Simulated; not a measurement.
# C2H4OS2: rigid torsion scan, by script

Aim: a rigid torsion scan, for C2H4OS2, run from a script.

All numbers are computed with an electronic-structure code through its Python package. Level of theory: r2SCAN0/6-31G*.

### Step 1. The system

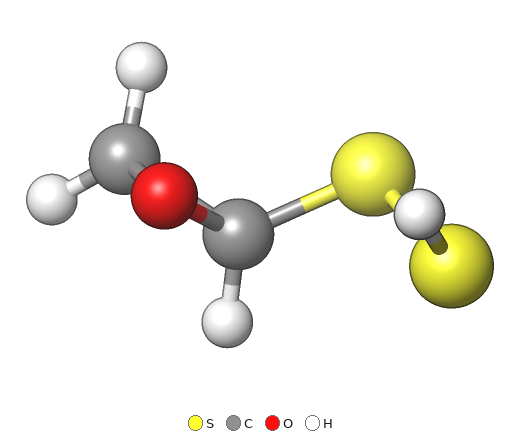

The structure that the script starts from, seen from a chosen angle (sulfur yellow, carbon grey, oxygen red, hydrogen white).

The script holds or builds the structure itself.

### Step 2. The code

File torsion_c2h4os2.py:

```python
import dft as az
from ase import Atoms

SETTINGS = {
    "basis": "6-31G*",
    "functional": "r2scan0",
    "fmax": 0.02,
}


def main() -> None:
    atoms = Atoms(["S", "S", "C", "C", "O", "H", "H", "H", "H"], positions=[
        (-2.5559, 0.8012, 0.3533),
        (-1.3972, -0.7582, -0.0894),
        (0.0556, 0.0467, -0.5124),
        (1.4919, -0.5574, -0.1527),
        (0.8704, 0.5082, 0.5931),
        (-2.2056, 1.097, 1.5997),
        (0.0751, 0.6762, -1.3769),
        (2.303, -0.3337, -0.7945),
        (1.4513, -1.5264, 0.3625),
    ])

    first = (
        az.Crystal.molecule_from_ase(atoms).calculation()
        .basis(gaussian=SETTINGS["basis"])
        .functional(SETTINGS["functional"])
        .relax(force_tolerance=SETTINGS["fmax"], max_steps=80)
    )
    atoms.positions = first.run(threads=1).report["positions_ang"]

    start = atoms.get_dihedral(3, 2, 1, 0)
    energies = {}
    for turn in range(0, 360, 40):
        turned = atoms.copy()
        turned.set_dihedral(3, 2, 1, 0, start + turn, indices=[0, 1, 5])
        job = (
            az.Crystal.molecule_from_ase(turned).calculation()
            .basis(gaussian=SETTINGS["basis"])
            .functional(SETTINGS["functional"])
        )
        energies[round((start + turn) % 360)] = job.run(threads=1).report["free_energy_ev"]
    floor = min(energies.values())
    print("dihedral C3-C2-S1-S0 (deg)   E - E(min) (kJ/mol)")
    for angle, e in sorted(energies.items()):
        print(f"{angle:8d} {96.485332 * (e - floor):14.3f}  " + "#" * int(30 * (e - floor) / max(max(energies.values()) - floor, 1e-9)))


if __name__ == "__main__":
    main()
```

### Step 3. The input behind the calls

The package turns the script's settings into the engine's input (first run):

```yaml
crystal:
  periodic: [false, false, false]
  atoms:
    - { symbol: S, position_ang: [-2.5559, 0.8012, 0.3533] }
    - { symbol: S, position_ang: [-1.3972, -0.7582, -0.0894] }
    - { symbol: C, position_ang: [0.0556, 0.0467, -0.5124] }
    - { symbol: C, position_ang: [1.4919, -0.5574, -0.1527] }
    - { symbol: O, position_ang: [0.8704, 0.5082, 0.5931] }
    - { symbol: H, position_ang: [-2.2056, 1.097, 1.5997] }
    - { symbol: H, position_ang: [0.0751, 0.6762, -1.3769] }
    - { symbol: H, position_ang: [2.303, -0.3337, -0.7945] }
    - { symbol: H, position_ang: [1.4513, -1.5264, 0.3625] }
basis:
  gaussian:
    orbitals: "6-31G*"
hamiltonian:
  xc: r2scan0
relax:
  f_tol: 0.02
  max_steps: 80
```

### Step 4. Running it

The run is started by

```
$ python torsion_c2h4os2.py
```

Log:

```text
dihedral C3-C2-S1-S0 (deg)   E - E(min) (kJ/mol)
      31         21.934  ####################
      71         23.961  ######################
     111         10.952  ##########
     151          0.000
     191          8.629  ########
     231         16.296  ###############
     271         13.137  ############
     311         15.364  ##############
     351         31.583  ##############################
```

It took 70 s on 1 thread of Intel Xeon 6975P-C (Granite Rapids), shared host; peak memory 0.29 GiB.

Lines on the test bed's own set-up are left out of the output.

### Step 5. The relaxation of run 0, step by step

Relaxation path:

| step | E - E(step 1) (eV) | largest force component (eV/Å) |
| --- | --- | --- |
| 1 | 0.0000 | 4.6745 |
| 2 | -0.3604 | 2.5379 |
| 3 | -0.4122 | 0.7654 |
| 4 | -0.4381 | 0.4218 |
| 5 | -0.4586 | 0.1340 |
| 6 | -0.4714 | 0.1083 |
| 7 | -0.4733 | 0.0304 |
| 8 | -0.4733 | 0.0739 |
| 9 | -0.4737 | 0.0136 |
| 10 | -0.4740 | 0.0183 |

Step 1 is the start. Step 8 was tried and not accepted.

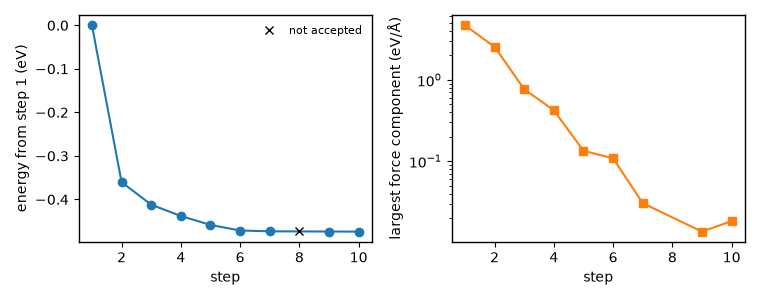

Energy and largest force along the relaxation.

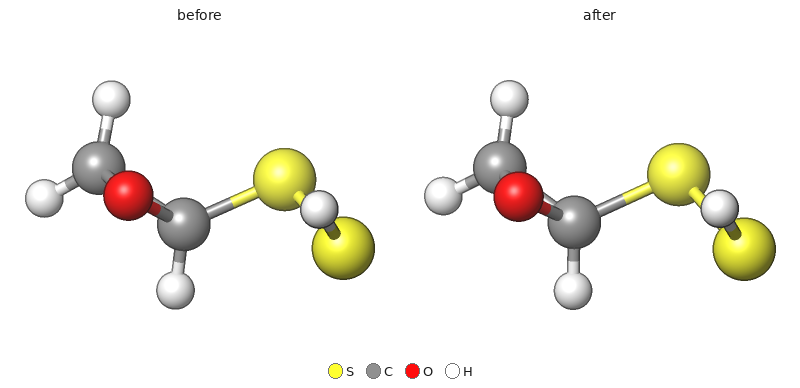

The structure before (left) and after (right) the relaxation, drawn at the same scale.

Before: Bond lengths: S1–S2 1.993 Å, S2–C3 1.714 Å, C3–C4 1.599 Å, C3–O5 1.449 Å, C4–O5 1.442 Å, S1–H6 1.328 Å, C3–H7 1.070 Å, C4–H8 1.058 Å, C4–H9 1.098 Å. Angles (14 of 15 angles, heavy atoms first): S1–S2–C3 100.4°, S2–C3–C4 121.9°, S2–C3–O5 116.0°, C4–C3–O5 56.2°, C3–C4–O5 56.6°, C3–O5–C4 67.2°, S2–S1–H6 103.3°, S2–C3–H7 119.4°, C4–C3–H7 112.8°, O5–C3–H7 114.8°, C3–C4–H8 118.2°, C3–C4–H9 113.9°, O5–C4–H8 119.2°, O5–C4–H9 113.2°.

After: Bond lengths: S1–S2 2.060 Å, S2–C3 1.784 Å, C3–C4 1.460 Å, C3–O5 1.406 Å, C4–O5 1.418 Å, S1–H6 1.345 Å, C3–H7 1.085 Å, C4–H8 1.085 Å, C4–H9 1.085 Å. Angles (14 of 15 angles, heavy atoms first): S1–S2–C3 101.1°, S2–C3–C4 118.1°, S2–C3–O5 117.7°, C4–C3–O5 59.2°, C3–C4–O5 58.5°, C3–O5–C4 62.3°, S2–S1–H6 98.7°, S2–C3–H7 114.6°, C4–C3–H7 120.7°, O5–C3–H7 115.1°, C3–C4–H8 119.1°, C3–C4–H9 119.3°, O5–C4–H8 115.7°, O5–C4–H9 115.0°.

Run 0 is this relaxation; the runs after it count from 1.

### Step 6. Run by run

From the records of these 9 runs:

| run | turn (°) | energy from run 1 (eV) | SCF cycles | CPU time (s) |
| --- | --- | --- | --- | --- |
| 1 | 0 | 0.0000 | 18 | 3 |
| 2 | 40 | 0.0894 | 19 | 3.3 |
| 3 | 80 | 0.1689 | 19 | 3.1 |
| 4 | 120 | 0.1362 | 19 | 3 |
| 5 | 160 | 0.1592 | 19 | 3 |
| 6 | 200 | 0.3273 | 19 | 3.1 |
| 7 | 240 | 0.2273 | 19 | 3.1 |
| 8 | 280 | 0.2483 | 19 | 3 |
| 9 | 320 | 0.1135 | 18 | 2.8 |

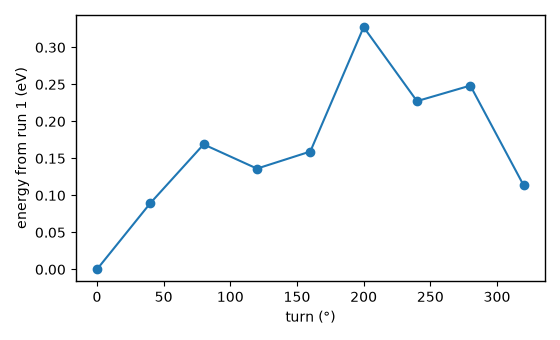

Energy against turn; lines join the points.

### Step 7. Results

| quantity | value |
| --- | --- |
| runs compared | 9 |
| range of energy | 0.327 eV |
| lowest point, turn (°) | 0 |

**Reading.** The lowest point lies at a turn of 0°, the highest 0.327 eV (31.6 kJ/mol) above it at 200°. The grid can miss the true lowest and highest points, and the rest of the molecule is held rigid. Run 0: The relaxation took 8 moves; the largest shift is 0.109 Å, of atom 5 (O). The scan is rigid and the energies are electronic, in a modest basis. With rigid groups the curve can differ much from the relaxed path, the start wasn't checked as a minimum of this torsion, and equivalent turns needn't return to the same energy.
